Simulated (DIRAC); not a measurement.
# ScAs: HF/dyall-v2z (sfX2C, uncontracted yes)

We compute a point of an energy scan of ScAs. 

The calculation is run with DIRAC 26.1 (patched).

## (1) The structure to begin with

ScAs has 2 atoms, charge 0, and is taken as a singlet.

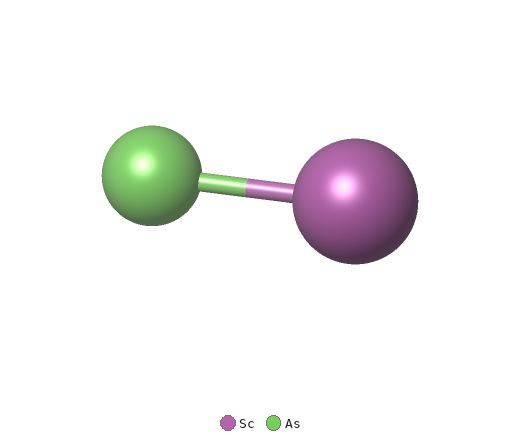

The structure, seen from a chosen angle (scandium pink, arsenic green).

## (2) A point of an energy scan at HF/dyall-v2z (sfX2C, uncontracted yes)

AsSc.mol reads:

```
DIRAC
AsSc
basis from the library
C   2              A
       21.    1
Sc        0.00000000      0.00000000      0.00000000
LARGE BASIS dyall.v2z
       33.    1
As        0.00000000      0.00000000      2.19460406
LARGE BASIS dyall.v2z
FINISH
```

job.inp reads:

```
! Kramers-restricted calculation
**DIRAC
.TITLE
 AsSc sfX2C HF
.WAVE FUNCTION
**HAMILTONIAN
.X2C
.SPINFREE
**INTEGRALS
*READIN
.UNCONTRACT
**WAVE FUNCTION
.SCF
**END OF INPUT
```

Started as:

```
$ pam --inp=job.inp --mol=AsSc.mol --noarch --mw=122 --aw=276
```

The program printed:

```text
[...]
It.    1    -1617.346693155      0.00D+00  0.00D+00  0.00D+00               0.05888301s   Atom. scrpot
[...]
It.   20    -3022.283278216      8.23D-11 -5.28D-08  3.44D-08   DIIS   9    0.48100000s   LL
[...]
* Convergence after   20 iterations.
[...]
                                   TOTAL ENERGY
                                   ------------
   Charge of molecule : 0
   Electronic energy                        :    -3189.3839473487765
   Other contributions to the total energy
   Nuclear repulsion energy                 :      167.1006691325414
[...]
   Total energy                             :    -3022.2832782162350
[...]
  * Closed shell, f = 1.0000
   -438.8600072448  ( 2)      -166.8949112855  ( 2)       -57.6813473279  ( 2)       -50.3920551721  ( 2)       -19.3407846149  ( 2)
    -15.7634953695  ( 2)        -8.1804761143  ( 2)        -5.8433291632  ( 2)        -2.6574433674  ( 2)        -1.9775523082  ( 2)
     -1.9716928444  ( 2)        -1.6415203808  ( 2)        -0.6630100631  ( 2)        -0.2572640410  ( 2)
  * Virtual eigenvalues, f = 0.0000
[...]
  * Closed shell, f = 1.0000
    -50.3916916021  ( 2)       -15.7631572887  ( 2)        -5.8394199308  ( 2)        -1.9754479114  ( 2)        -1.6398260730  ( 2)
     -0.2560926811  ( 2)
  * Virtual eigenvalues, f = 0.0000
      0.0266217698  ( 2)         0.1289611474  ( 2)         0.1861645622  ( 2)         0.3242303276  ( 2)         0.5094325156  ( 2)
[...]
  * Closed shell, f = 1.0000
    -50.3916916021  ( 2)       -15.7631572887  ( 2)        -5.8394199308  ( 2)        -1.9754479114  ( 2)        -1.6398260730  ( 2)
     -0.2560926811  ( 2)
  * Virtual eigenvalues, f = 0.0000
      0.0266217698  ( 2)         0.1289611474  ( 2)         0.1861645622  ( 2)         0.3242303276  ( 2)         0.5094325156  ( 2)
[...]
  * Closed shell, f = 1.0000
     -1.9716928444  ( 2)
  * Virtual eigenvalues, f = 0.0000
      0.0946503483  ( 2)         0.3062110873  ( 2)         0.4795780757  ( 2)         0.8389000979  ( 2)         1.2026998249  ( 2)
      1.2606901095  ( 2)         3.3466774933  ( 2)         4.2738086467  ( 2)        11.8425729675  ( 2)        14.9801149357  ( 2)
[...]
* HOMO - LUMO gap:
    E(LUMO) :    -0.02572202 au (symmetry A1 )
  - E(HOMO) :    -0.25609268 au (symmetry B1 )
  ------------------------------------------
    gap     :     0.23037066 au
[...]
```

Wall time 11 s (1 thread of Arm Neoverse V1, shared host).

## (3) Outcome

At HF/dyall-v2z (sfX2C, uncontracted yes):

| quantity | value |
| --- | --- |
| total energy | -3022.28328 Eh |
| HOMO energy | -6.97 eV |
| LUMO energy | -0.70 eV |
| HOMO–LUMO gap | 6.27 eV |
